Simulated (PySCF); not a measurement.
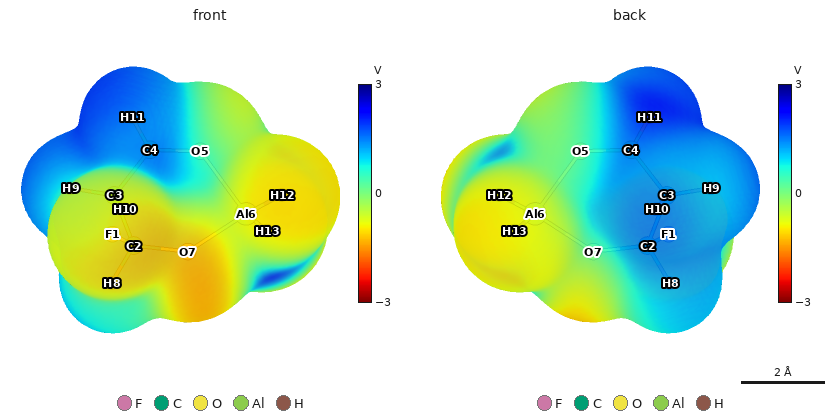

C3H6AlFO2 (SMILES F[C@H]1CC=[O+][AlH2-][O]1). The molecular electrostatic potential painted on the density surface at 0.002 e/bohr³, seen from the front and from behind; the colour scale runs from red (negative) to blue (positive).

Geometry: GFN2-xTB.

Method: PySCF, PBE0/pcSseg-1, SCF density, gas phase, non-relativistic.

The calculation's input:

```
{"job": {"xc": "PBE0", "basis": "pcSseg-1", "kind": "nmr", "pop": true}, "charge": 0, "multiplicity": 1}
F     -0.628928    -0.802555     1.935147
C     -0.315893    -1.082798     0.617158
C     -1.290800    -0.175009    -0.269465
C     -0.728534     1.164050    -0.110220
O      0.386000     1.442653    -0.538311
Al     1.912941     0.336583    -0.442952
O      0.955501    -0.858608     0.368449
H     -0.618473    -2.134042     0.467553
H     -2.309591    -0.281794     0.091733
H     -1.160824    -0.552778    -1.281262
H     -1.248054     1.877837     0.544108
H      2.816785     1.157313     0.489883
H      2.225483    -0.090366    -1.889549
```

Run with:

```sh
OMP_NUM_THREADS=1 python ens_run.py task.json out
```

Question: Which sites attract a positive test charge, and which a negative one?

Answer: A positive charge is drawn to the negative regions and a negative charge to the positive ones. The most negative region (about −1.4 V) lies over O7, the most positive (about +2.1 V) over the π face of C4. O7 is a likely acceptor of a hydrogen bond.

The PBE0/pcSseg-1 NMR shielding run behind this (13 atoms in its input) took 24 s (wall time) on one thread of Arm Neoverse V1, with a peak memory of 0.72 GiB. The host was shared with other jobs.
